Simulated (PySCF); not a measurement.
# CH₇GaSi: NMR shifts at several levels of theory

How much do the NMR shifts of CH₇GaSi (`[SiH3][CH2][GaH2]`) depend on the level of theory, and what does each level cost?

Programs: PySCF 2.14.0, with density-fitted response routines of our own. Each step states its level of theory. These are calculated values for one molecule in the gas phase, unless marked as measured. Atoms are numbered from 0 throughout.

1 further run of the same task is left out (for a known fault of the program).

### 1 Starting geometry

10 atoms, charge 0, multiplicity 1; geometry from: PBE0-D3(BJ)/def2-SVP.

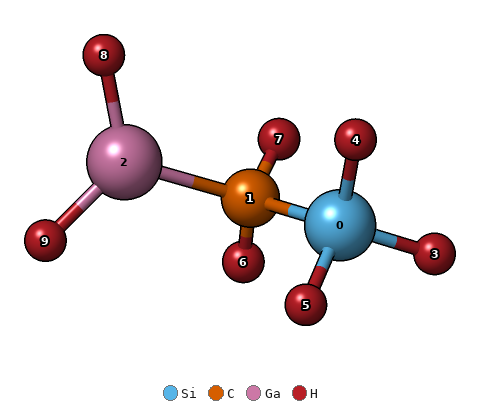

The starting geometry (silicon blue, carbon orange, gallium pink, hydrogen red), atoms numbered.

### 2 Shielding tensors: HF/pcSseg-2

What the job is given:

```
{"job": {"kind": "nmr", "xc": "HF", "basis": "pcSseg-2", "pop": false}, "charge": 0, "multiplicity": 1}
Si    -1.351609     0.421560    -0.285335
C      0.089694    -0.777507    -0.173990
Ga     1.742627     0.045827     0.506570
H     -2.583170    -0.233484    -0.828495
H     -1.679337     0.975197     1.066573
H     -1.013654     1.575201    -1.178498
H      0.271005    -1.190233    -1.180305
H     -0.211011    -1.600397     0.496163
H      1.987736     0.130808     2.057901
H      2.797998     0.631123    -0.501886
```

With the program's defaults for keys left out, this is: GIAO HF/pcSseg-2 NMR shielding, non-relativistic, gas phase.

On the command line:

```console
> OMP_NUM_THREADS=1 python probes_run.py task.json out
```

One launch serves the whole session: the jobs run in the order shown.

The log of the run:

```text
final grid: 74032 points
cycle   1  E = -2254.1014266030  dE = -7.778e-01  |g| = 6.054e-01  |ddm| = 2.061e+00
cycle   2  E = -2254.1400544716  dE = -3.863e-02  |g| = 4.540e-01  |ddm| = 4.131e-01
cycle   3  E = -2254.1526317142  dE = -1.258e-02  |g| = 6.334e-02  |ddm| = 1.278e-01
cycle   4  E = -2254.1539075016  dE = -1.276e-03  |g| = 1.035e-02  |ddm| = 8.049e-02
cycle   5  E = -2254.1539632203  dE = -5.572e-05  |g| = 2.380e-03  |ddm| = 1.727e-02
cycle   6  E = -2254.1539660929  dE = -2.873e-06  |g| = 7.388e-04  |ddm| = 3.407e-03
cycle   7  E = -2254.1539665570  dE = -4.640e-07  |g| = 2.564e-04  |ddm| = 1.654e-03
cycle   8  E = -2254.1539665933  dE = -3.633e-08  |g| = 7.157e-05  |ddm| = 3.730e-04
cycle   9  E = -2254.1539665980  dE = -4.677e-09  |g| = 1.553e-05  |ddm| = 1.632e-04
cycle  10  E = -2254.1539665982  dE = -2.728e-10  |g| = 4.712e-06  |ddm| = 3.897e-05
converged SCF energy = -2254.1539665982

GIAO shielding tensors (ppm)
atom      isotropic    diamagn.    paramagn.     s11        s22        s33       span
  0 Si     449.421     873.200    -423.779    423.370    433.095    491.798     68.428
  1 C      197.570     241.725     -44.154    180.886    194.977    216.848     35.962
  2 Ga    1368.355    2638.140   -1269.785   1187.638   1382.954   1534.472    346.834
  3 H       27.728      28.069      -0.341     24.590     25.378     33.215      8.624
  4 H       27.873      28.900      -1.028     24.461     26.283     32.874      8.412
  5 H       27.913      28.905      -0.992     24.478     26.330     32.930      8.452
  6 H       31.576      29.722       1.855     26.923     28.612     39.195     12.272
  7 H       31.663      29.716       1.947     27.131     28.556     39.301     12.171
  8 H       26.274      28.888      -2.614     21.122     22.007     35.692     14.570
  9 H       26.256      28.854      -2.598     21.102     21.951     35.716     14.614
```

It took 15 s on 1 thread of Arm Neoverse V1, shared host; peak memory 0.92 GiB.

Shifts follow as δ = σ(reference) − σ, with reference shieldings (ppm) from runs at the same level and on the same kind of geometry: 1H TMS 31.68, 13C TMS 191.5, 29Si TMS 383.0, 71Ga GaH4- 1831. The references are single molecules in the gas phase. Shifts against hydride references such as AlH4− lie on their own scale. Atoms listed in one row are averaged.

| atoms | environment | σ (ppm) | δ (ppm) |
| --- | --- | --- | --- |
| C1 | sp3 CH2 bonded to Ga and Si | 197.6 | -6.1 |
| H8, H9 | hydrogen on a Ga bonded to C | 26.27 | 5.42 |
| H3, H4, H5 | hydrogen on a silicon bonded to C | 27.84 | 3.84 |
| H6, H7 | hydrogen on an sp3 CH2 bonded to Ga and Si | 31.62 | 0.06 |
| Si0 | silicon bonded to C, 3 H | 449.4 | -66.5 |
| Ga2 | Ga bonded to C, 2 H | 1368 | 462 |

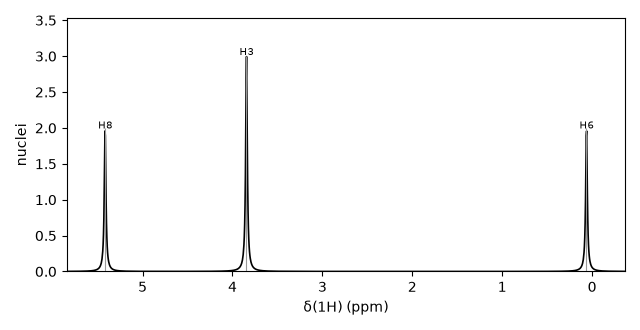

1H lines at the computed shifts, without couplings. Lines are broadened to a width of 0.02 ppm (Lorentzian).

### 3 NMR shieldings: LDA/pcSseg-2

Same as in step 2 but for these lines:

```diff
@@ -1,2 +1,2 @@
-{"job": {"kind": "nmr", "xc": "HF", "basis": "pcSseg-2", "pop": false}, "charge": 0, "multiplicity": 1}
+{"job": {"kind": "nmr", "xc": "LDA", "basis": "pcSseg-2", "pop": false}, "charge": 0, "multiplicity": 1}
 Si    -1.351609     0.421560    -0.285335
```

With the program's defaults for keys left out, this is: GIAO LDA/pcSseg-2 NMR shielding, non-relativistic, gas phase.

The log of the run:

```text
coarse grid: 36312 points
cycle   1  E = -2251.9380283287  dE = -6.010e-01  |g| = 1.637e+00  |ddm| = 2.220e+00
cycle   2  E = -2251.4174277163  dE =  5.206e-01  |g| = 2.704e+00  |ddm| = 1.378e+00
cycle   3  E = -2252.1152792792  dE = -6.979e-01  |g| = 2.464e-01  |ddm| = 1.118e+00
cycle   4  E = -2252.1249507723  dE = -9.671e-03  |g| = 1.626e-01  |ddm| = 3.030e-01
cycle   5  E = -2252.1314651510  dE = -6.514e-03  |g| = 3.419e-02  |ddm| = 1.164e-01
cycle   6  E = -2252.1317097880  dE = -2.446e-04  |g| = 6.221e-03  |ddm| = 2.855e-02
cycle   7  E = -2252.1317215307  dE = -1.174e-05  |g| = 1.576e-03  |ddm| = 8.213e-03
cycle   8  E = -2252.1317223875  dE = -8.567e-07  |g| = 3.156e-04  |ddm| = 2.080e-03
final grid: 74032 points
cycle   9  E = -2252.1317279416  dE = -2.357e-08  |g| = 4.457e-04  |ddm| = 2.691e-03
cycle  10  E = -2252.1317278757  dE =  6.590e-08  |g| = 7.376e-04  |ddm| = 9.879e-04
cycle  11  E = -2252.1317279882  dE = -1.124e-07  |g| = 1.119e-04  |ddm| = 5.391e-04
cycle  12  E = -2252.1317279915  dE = -3.288e-09  |g| = 1.553e-05  |ddm| = 9.407e-05
cycle  13  E = -2252.1317279915  dE = -6.594e-11  |g| = 4.494e-06  |ddm| = 1.388e-05
converged SCF energy = -2252.1317279915

GIAO shielding tensors (ppm)
atom      isotropic    diamagn.    paramagn.     s11        s22        s33       span
  0 Si     398.966     878.628    -479.662    372.052    378.749    446.096     74.044
  1 C      172.380     245.121     -72.741    138.033    176.747    202.359     64.326
  2 Ga     893.648    2637.586   -1743.939    589.620    781.853   1309.470    719.850
  3 H       26.290      27.282      -0.992     23.384     23.914     31.570      8.186
  4 H       26.475      27.914      -1.439     23.138     24.955     31.332      8.193
  5 H       26.521      27.911      -1.390     23.154     25.002     31.406      8.252
  6 H       29.571      29.132       0.439     25.216     27.631     35.866     10.650
  7 H       29.692      29.124       0.568     25.406     27.574     36.094     10.688
  8 H       23.655      27.188      -3.533     18.401     20.480     32.084     13.683
  9 H       23.629      27.173      -3.544     18.372     20.415     32.101     13.729
```

It took 28 s on 1 thread of Arm Neoverse V1, shared host; peak memory 0.76 GiB.

This run: δ C1 7.9, Si0 -95.9, Ga2 767, H8 7.13, H3 4.34 ppm (means over like atoms).

### 4 Shielding tensors: PBE/pcSseg-2

Same as in step 3 but for these lines:

```diff
@@ -1,2 +1,2 @@
-{"job": {"kind": "nmr", "xc": "LDA", "basis": "pcSseg-2", "pop": false}, "charge": 0, "multiplicity": 1}
+{"job": {"kind": "nmr", "xc": "PBE", "basis": "pcSseg-2", "pop": false}, "charge": 0, "multiplicity": 1}
 Si    -1.351609     0.421560    -0.285335
```

Method: GIAO PBE/pcSseg-2 NMR shielding, non-relativistic, gas phase.

The log of the run:

```text
coarse grid: 36312 points
cycle   1  E = -2256.0307284524  dE = -6.076e-01  |g| = 1.530e+00  |ddm| = 2.220e+00
cycle   2  E = -2255.5972248939  dE =  4.335e-01  |g| = 2.509e+00  |ddm| = 1.330e+00
cycle   3  E = -2256.1976856025  dE = -6.005e-01  |g| = 2.000e-01  |ddm| = 1.032e+00
cycle   4  E = -2256.2034529983  dE = -5.767e-03  |g| = 1.365e-01  |ddm| = 2.592e-01
cycle   5  E = -2256.2082508738  dE = -4.798e-03  |g| = 2.798e-02  |ddm| = 1.033e-01
cycle   6  E = -2256.2084203711  dE = -1.695e-04  |g| = 4.765e-03  |ddm| = 2.204e-02
cycle   7  E = -2256.2084268506  dE = -6.480e-06  |g| = 1.393e-03  |ddm| = 6.352e-03
final grid: 74032 points
cycle   8  E = -2256.2084471775  dE =  3.101e-07  |g| = 1.846e-03  |ddm| = 4.298e-03
cycle   9  E = -2256.2084458394  dE =  1.338e-06  |g| = 3.056e-03  |ddm| = 4.298e-03
cycle  10  E = -2256.2084481665  dE = -2.327e-06  |g| = 4.819e-04  |ddm| = 2.343e-03
cycle  11  E = -2256.2084482172  dE = -5.075e-08  |g| = 5.452e-05  |ddm| = 3.753e-04
cycle  12  E = -2256.2084482182  dE = -9.763e-10  |g| = 1.878e-05  |ddm| = 5.853e-05
converged SCF energy = -2256.2084482182

GIAO shielding tensors (ppm)
atom      isotropic    diamagn.    paramagn.     s11        s22        s33       span
  0 Si     410.211     877.952    -467.741    385.235    389.270    456.127     70.892
  1 C      174.428     244.025     -69.597    145.305    176.992    200.987     55.682
  2 Ga    1011.656    2637.871   -1626.216    743.300    953.169   1338.498    595.199
  3 H       26.844      27.869      -1.025     23.969     24.502     32.061      8.092
  4 H       27.040      28.641      -1.601     23.782     25.546     31.792      8.009
  5 H       27.082      28.641      -1.558     23.796     25.591     31.860      8.064
  6 H       30.209      29.378       0.831     25.953     28.178     36.497     10.544
  7 H       30.315      29.376       0.939     26.134     28.127     36.684     10.550
  8 H       24.538      28.002      -3.464     19.220     21.197     33.196     13.976
  9 H       24.513      27.974      -3.461     19.190     21.135     33.214     14.024
```

Wall time 29 s (1 thread of Arm Neoverse V1, shared host); peak memory 0.83 GiB.

Key values: δ C1 5.0, Si0 -86.8, Ga2 665, H8 6.65, H3 4.19 ppm (means over like atoms).

### 5 Nuclear shieldings: BLYP/pcSseg-2

Same as in step 4 but for these lines:

```diff
@@ -1,2 +1,2 @@
-{"job": {"kind": "nmr", "xc": "PBE", "basis": "pcSseg-2", "pop": false}, "charge": 0, "multiplicity": 1}
+{"job": {"kind": "nmr", "xc": "BLYP", "basis": "pcSseg-2", "pop": false}, "charge": 0, "multiplicity": 1}
 Si    -1.351609     0.421560    -0.285335
```

Method: GIAO BLYP/pcSseg-2 NMR shielding, non-relativistic, gas phase.

The log of the run:

```text
coarse grid: 36312 points
cycle   1  E = -2256.5646002174  dE = -5.896e-01  |g| = 1.574e+00  |ddm| = 2.225e+00
cycle   2  E = -2256.0680212468  dE =  4.966e-01  |g| = 2.618e+00  |ddm| = 1.419e+00
cycle   3  E = -2256.7446229216  dE = -6.766e-01  |g| = 2.214e-01  |ddm| = 1.115e+00
cycle   4  E = -2256.7525041203  dE = -7.881e-03  |g| = 1.537e-01  |ddm| = 2.909e-01
cycle   5  E = -2256.7583596744  dE = -5.856e-03  |g| = 3.278e-02  |ddm| = 1.133e-01
cycle   6  E = -2256.7585967871  dE = -2.371e-04  |g| = 5.485e-03  |ddm| = 2.638e-02
cycle   7  E = -2256.7586050572  dE = -8.270e-06  |g| = 1.593e-03  |ddm| = 7.210e-03
final grid: 74032 points
cycle   8  E = -2256.7586220880  dE =  4.365e-07  |g| = 2.138e-03  |ddm| = 4.662e-03
cycle   9  E = -2256.7586202054  dE =  1.883e-06  |g| = 3.587e-03  |ddm| = 4.953e-03
cycle  10  E = -2256.7586233835  dE = -3.178e-06  |g| = 5.645e-04  |ddm| = 2.733e-03
cycle  11  E = -2256.7586234582  dE = -7.464e-08  |g| = 7.258e-05  |ddm| = 4.519e-04
cycle  12  E = -2256.7586234598  dE = -1.639e-09  |g| = 2.429e-05  |ddm| = 7.220e-05
cycle  13  E = -2256.7586234599  dE = -6.594e-11  |g| = 1.408e-06  |ddm| = 9.644e-06
converged SCF energy = -2256.7586234599

GIAO shielding tensors (ppm)
atom      isotropic    diamagn.    paramagn.     s11        s22        s33       span
  0 Si     397.527     877.272    -479.744    372.165    375.996    444.421     72.256
  1 C      167.433     243.171     -75.738    135.789    171.478    195.031     59.242
  2 Ga     983.181    2637.335   -1654.154    693.171    931.694   1324.679    631.508
  3 H       27.108      28.071      -0.963     24.309     24.809     32.207      7.898
  4 H       27.312      28.772      -1.460     24.135     25.860     31.940      7.805
  5 H       27.354      28.770      -1.416     24.148     25.904     32.009      7.861
  6 H       30.409      29.834       0.575     26.457     28.550     36.220      9.762
  7 H       30.514      29.826       0.688     26.641     28.499     36.402      9.761
  8 H       24.709      28.052      -3.343     19.404     21.420     33.303     13.899
  9 H       24.684      28.029      -3.345     19.374     21.357     33.320     13.946
```

Wall time 31 s (1 thread of Arm Neoverse V1, shared host); peak memory 0.9 GiB.

Key values: δ C1 7.6, Si0 -87.9, Ga2 677, H8 6.68, H3 4.12 ppm (means over like atoms).

### 6 Shielding tensors: BP86/pcSseg-2

Same as in step 5 but for these lines:

```diff
@@ -1,2 +1,2 @@
-{"job": {"kind": "nmr", "xc": "BLYP", "basis": "pcSseg-2", "pop": false}, "charge": 0, "multiplicity": 1}
+{"job": {"kind": "nmr", "xc": "BP86", "basis": "pcSseg-2", "pop": false}, "charge": 0, "multiplicity": 1}
 Si    -1.351609     0.421560    -0.285335
```

Method: GIAO BP86/pcSseg-2 NMR shielding, non-relativistic, gas phase.

The log of the run:

```text
coarse grid: 36312 points
cycle   1  E = -2256.8413846031  dE = -6.044e-01  |g| = 1.526e+00  |ddm| = 2.207e+00
cycle   2  E = -2256.4092762797  dE =  4.321e-01  |g| = 2.511e+00  |ddm| = 1.323e+00
cycle   3  E = -2257.0078258434  dE = -5.985e-01  |g| = 1.963e-01  |ddm| = 1.028e+00
cycle   4  E = -2257.0133892293  dE = -5.563e-03  |g| = 1.329e-01  |ddm| = 2.558e-01
cycle   5  E = -2257.0179734998  dE = -4.584e-03  |g| = 2.781e-02  |ddm| = 1.012e-01
cycle   6  E = -2257.0181400661  dE = -1.666e-04  |g| = 4.801e-03  |ddm| = 2.164e-02
cycle   7  E = -2257.0181465749  dE = -6.509e-06  |g| = 1.340e-03  |ddm| = 6.274e-03
final grid: 74032 points
cycle   8  E = -2257.0181644138  dE =  2.146e-07  |g| = 1.772e-03  |ddm| = 4.147e-03
cycle   9  E = -2257.0181630810  dE =  1.333e-06  |g| = 2.941e-03  |ddm| = 4.116e-03
cycle  10  E = -2257.0181652756  dE = -2.195e-06  |g| = 4.620e-04  |ddm| = 2.239e-03
cycle  11  E = -2257.0181653034  dE = -2.781e-08  |g| = 5.296e-05  |ddm| = 3.581e-04
cycle  12  E = -2257.0181653043  dE = -9.168e-10  |g| = 1.819e-05  |ddm| = 5.683e-05
converged SCF energy = -2257.0181653043

GIAO shielding tensors (ppm)
atom      isotropic    diamagn.    paramagn.     s11        s22        s33       span
  0 Si     407.592     877.974    -470.382    383.069    386.743    452.963     69.894
  1 C      173.326     244.454     -71.128    143.225    176.521    200.232     57.007
  2 Ga     993.024    2637.871   -1644.847    712.343    935.190   1331.539    619.196
  3 H       26.906      27.912      -1.006     24.047     24.560     32.111      8.063
  4 H       27.098      28.646      -1.548     23.847     25.610     31.836      7.989
  5 H       27.141      28.645      -1.504     23.862     25.656     31.905      8.043
  6 H       30.242      29.550       0.692     26.042     28.249     36.436     10.393
  7 H       30.348      29.546       0.802     26.223     28.198     36.622     10.399
  8 H       24.514      27.960      -3.446     19.197     21.206     33.140     13.942
  9 H       24.490      27.939      -3.449     19.168     21.146     33.157     13.989
```

Wall time 30 s (1 thread of Arm Neoverse V1, shared host); peak memory 0.84 GiB.

This run: δ C1 5.8, Si0 -85.5, Ga2 672, H8 6.73, H3 4.19 ppm (means over like atoms).

### 7 Nuclear shieldings: OPBE/pcSseg-2

Same as in step 6 but for these lines:

```diff
@@ -1,2 +1,2 @@
-{"job": {"kind": "nmr", "xc": "BP86", "basis": "pcSseg-2", "pop": false}, "charge": 0, "multiplicity": 1}
+{"job": {"kind": "nmr", "xc": "OPBE", "basis": "pcSseg-2", "pop": false}, "charge": 0, "multiplicity": 1}
 Si    -1.351609     0.421560    -0.285335
```

With the program's defaults for keys left out, this is: GIAO OPBE/pcSseg-2 NMR shielding, non-relativistic, gas phase.

The log of the run:

```text
coarse grid: 36312 points
cycle   1  E = -2257.0877398166  dE = -6.881e-01  |g| = 1.130e+00  |ddm| = 2.242e+00
cycle   2  E = -2256.8595796931  dE =  2.282e-01  |g| = 1.763e+00  |ddm| = 1.090e+00
cycle   3  E = -2257.1920360219  dE = -3.325e-01  |g| = 1.584e-01  |ddm| = 8.036e-01
cycle   4  E = -2257.1960616313  dE = -4.026e-03  |g| = 6.418e-02  |ddm| = 1.668e-01
cycle   5  E = -2257.1971499833  dE = -1.088e-03  |g| = 1.945e-02  |ddm| = 5.995e-02
cycle   6  E = -2257.1972312042  dE = -8.122e-05  |g| = 2.825e-03  |ddm| = 1.266e-02
cycle   7  E = -2257.1972331097  dE = -1.906e-06  |g| = 1.081e-03  |ddm| = 3.917e-03
final grid: 74032 points
cycle   8  E = -2257.1972734826  dE =  1.175e-07  |g| = 1.477e-03  |ddm| = 4.282e-03
cycle   9  E = -2257.1972729638  dE =  5.188e-07  |g| = 2.377e-03  |ddm| = 3.067e-03
cycle  10  E = -2257.1972740359  dE = -1.072e-06  |g| = 3.651e-04  |ddm| = 1.554e-03
cycle  11  E = -2257.1972740570  dE = -2.114e-08  |g| = 1.665e-05  |ddm| = 2.545e-04
cycle  12  E = -2257.1972740571  dE = -9.595e-11  |g| = 3.898e-06  |ddm| = 2.096e-05
converged SCF energy = -2257.1972740571

GIAO shielding tensors (ppm)
atom      isotropic    diamagn.    paramagn.     s11        s22        s33       span
  0 Si     432.129     878.478    -446.349    408.692    411.298    476.396     67.704
  1 C      185.124     243.635     -58.511    164.407    184.457    206.507     42.100
  2 Ga    1126.801    2640.221   -1513.420    918.195   1098.244   1363.964    445.770
  3 H       26.937      28.035      -1.097     23.998     24.597     32.217      8.220
  4 H       27.135      29.088      -1.953     23.866     25.610     31.930      8.064
  5 H       27.175      29.095      -1.921     23.878     25.655     31.990      8.112
  6 H       30.481      28.671       1.810     25.930     28.110     37.403     11.473
  7 H       30.573      28.682       1.891     26.099     28.064     37.556     11.457
  8 H       25.032      28.587      -3.555     19.692     21.422     33.984     14.292
  9 H       25.009      28.531      -3.522     19.661     21.362     34.003     14.342
```

Run time: 30 s. Hardware: 1 thread of Arm Neoverse V1, shared host; peak memory 0.84 GiB.

Key values: δ C1 -0.7, Si0 -76.6, Ga2 568, H8 6.18, H3 4.12 ppm (means over like atoms).

### 8 Nuclear shieldings: KT2/pcSseg-2

Same as in step 7 but for these lines:

```diff
@@ -1,2 +1,2 @@
-{"job": {"kind": "nmr", "xc": "OPBE", "basis": "pcSseg-2", "pop": false}, "charge": 0, "multiplicity": 1}
+{"job": {"kind": "nmr", "xc": "KT2", "basis": "pcSseg-2", "pop": false}, "charge": 0, "multiplicity": 1}
 Si    -1.351609     0.421560    -0.285335
```

Method: GIAO KT2/pcSseg-2 NMR shielding, non-relativistic, gas phase.

The log of the run:

```text
coarse grid: 36312 points
cycle   1  E = -2268.0325721404  dE = -6.511e-01  |g| = 8.155e-01  |ddm| = 2.115e+00
cycle   2  E = -2267.8344518209  dE =  1.981e-01  |g| = 1.321e+00  |ddm| = 1.000e+00
cycle   3  E = -2268.1103566769  dE = -2.759e-01  |g| = 1.487e-01  |ddm| = 7.607e-01
cycle   4  E = -2268.1155702280  dE = -5.214e-03  |g| = 5.325e-02  |ddm| = 1.728e-01
cycle   5  E = -2268.1162224439  dE = -6.522e-04  |g| = 2.087e-02  |ddm| = 5.034e-02
cycle   6  E = -2268.1163054614  dE = -8.302e-05  |g| = 2.631e-03  |ddm| = 1.248e-02
cycle   7  E = -2268.1163071446  dE = -1.683e-06  |g| = 9.815e-04  |ddm| = 3.426e-03
final grid: 74032 points
cycle   8  E = -2268.1163277223  dE =  1.479e-07  |g| = 1.347e-03  |ddm| = 3.268e-03
cycle   9  E = -2268.1163272265  dE =  4.959e-07  |g| = 2.182e-03  |ddm| = 2.948e-03
cycle  10  E = -2268.1163281778  dE = -9.514e-07  |g| = 3.218e-04  |ddm| = 1.541e-03
cycle  11  E = -2268.1163281945  dE = -1.663e-08  |g| = 1.812e-05  |ddm| = 2.298e-04
cycle  12  E = -2268.1163281946  dE = -1.105e-10  |g| = 7.441e-06  |ddm| = 2.167e-05
converged SCF energy = -2268.1163281946

GIAO shielding tensors (ppm)
atom      isotropic    diamagn.    paramagn.     s11        s22        s33       span
  0 Si     435.727     880.221    -444.493    411.360    416.273    479.550     68.190
  1 C      176.917     244.824     -67.906    147.321    179.867    203.564     56.243
  2 Ga    1068.788    2642.480   -1573.693    805.692   1008.468   1392.203    586.511
  3 H       26.889      27.789      -0.900     23.997     24.523     32.147      8.150
  4 H       27.087      28.524      -1.437     23.808     25.582     31.871      8.063
  5 H       27.130      28.522      -1.392     23.821     25.629     31.940      8.120
  6 H       30.169      29.750       0.419     25.863     28.124     36.521     10.658
  7 H       30.276      29.745       0.531     26.043     28.078     36.706     10.663
  8 H       24.573      27.940      -3.367     19.364     21.264     33.092     13.728
  9 H       24.549      27.923      -3.374     19.335     21.203     33.110     13.774
```

Run time: 31 s. Hardware: 1 thread of Arm Neoverse V1, shared host; peak memory 0.84 GiB.

This run: δ C1 5.4, Si0 -84.7, Ga2 651, H8 6.62, H3 4.14 ppm (means over like atoms).

[end of part 1 of 2]
